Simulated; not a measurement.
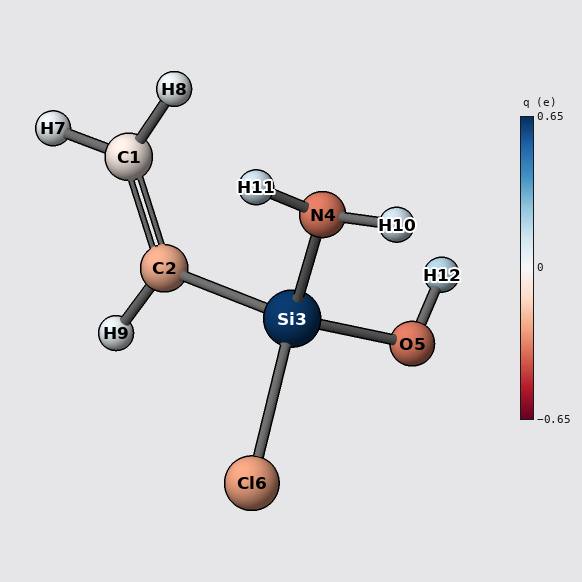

Atoms are coloured by their Mulliken charges. The geometry was computed by an optimisation with PBE-D4/def2-SVP. No frequency run is at hand to confirm it as a minimum. Level of theory: RKS PBE-D4/def2-SVP.

Give the Mulliken charges atom by atom.

```json
{"atom": "C1", "value (e)": "−0.05"}
{"atom": "C2", "value (e)": "−0.23"}
{"atom": "Si3", "value (e)": "0.62"}
{"atom": "N4", "value (e)": "−0.33"}
{"atom": "O5", "value (e)": "−0.33"}
{"atom": "Cl6", "value (e)": "−0.26"}
{"atom": "H7", "value (e)": "0.04"}
{"atom": "H8", "value (e)": "0.04"}
{"atom": "H9", "value (e)": "0.05"}
{"atom": "H10", "value (e)": "0.13"}
{"atom": "H11", "value (e)": "0.13"}
{"atom": "H12", "value (e)": "0.19"}
```

Mulliken values depend strongly on the basis set and can even reverse the polarity of a bond.

Run time: the run behind this (12 atoms in its input) took 29 s on 2 threads of AMD EPYC 7R13. The host was shared with other jobs. The program was a development build.
